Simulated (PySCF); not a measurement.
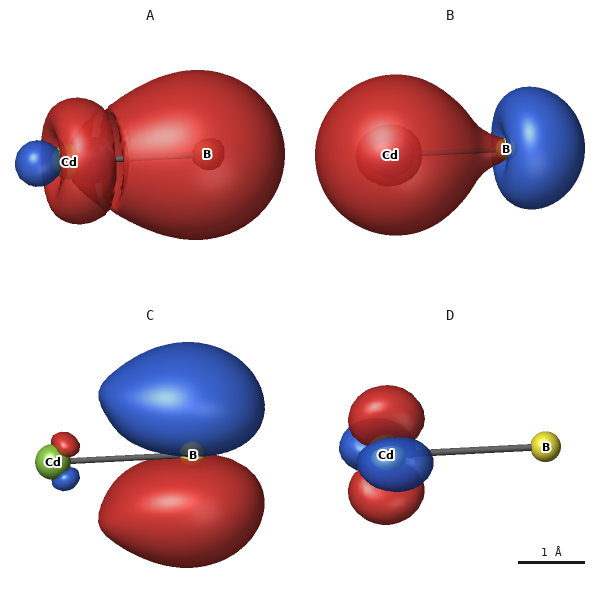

Figure. CdB (charge +1). Four frontier orbitals, each drawn at the value that holds 80 % of its norm (red and blue are the two phases), in no order; of a degenerate pair one member is drawn.

Core potentials replace the inner electrons of Cd.

The calculation used PBE0/cc-pVDZ(-PP), non-relativistic Hamiltonian with scalar-relativistic core potentials where named, at a bond length of 2.517 Å (PySCF 2.14.0).

Label each orbital by symmetry, say whether it is occupied, and order them by energy.

Answer. Orbital D: δ, occupied, −21.00 eV; almost wholly on Cd.
Orbital A: σ, occupied, −17.82 eV; mainly on B (85 %).
Orbital B: σ, occupied, −12.71 eV; shared between the atoms (Cd 60 %, B 40 %).
Orbital C: π, empty, −8.96 eV; mainly on B (90 %).
